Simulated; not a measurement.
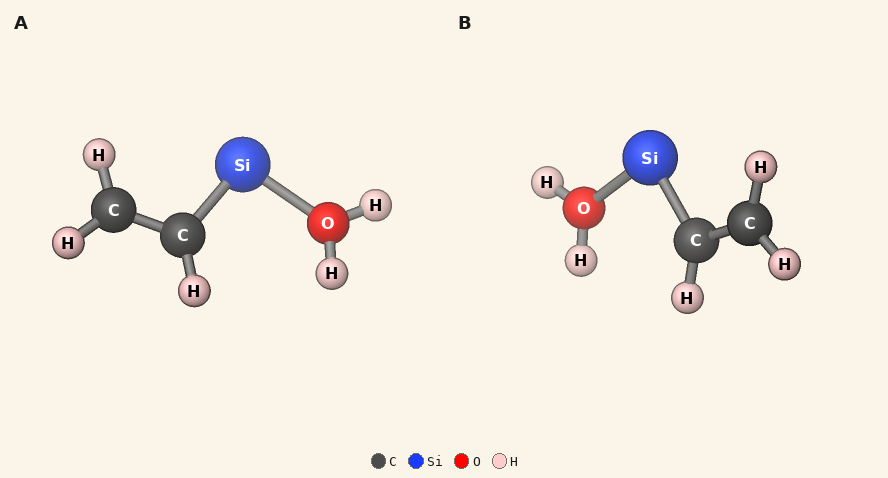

Distant atoms are faded towards the background colour. State: charge +1, singlet. Computed geometry: PBE0-D4/def2-TZVP optimisation. No frequency run is at hand to confirm it as a minimum.

Are A and B the same structure? If not, how do they differ?

Answer. Yes. They are the same structure, C2H5OSi (charge +1), seen from two directions. With point group Cs it is achiral, so its mirror image would be the same too.

Run time: the PBE0-D4/def2-TZVP run behind this (9 atoms in its input) needed 38 s of wall time on 2 threads of Intel Xeon Platinum 8259CL. The host was shared with other jobs. The program was a development build.
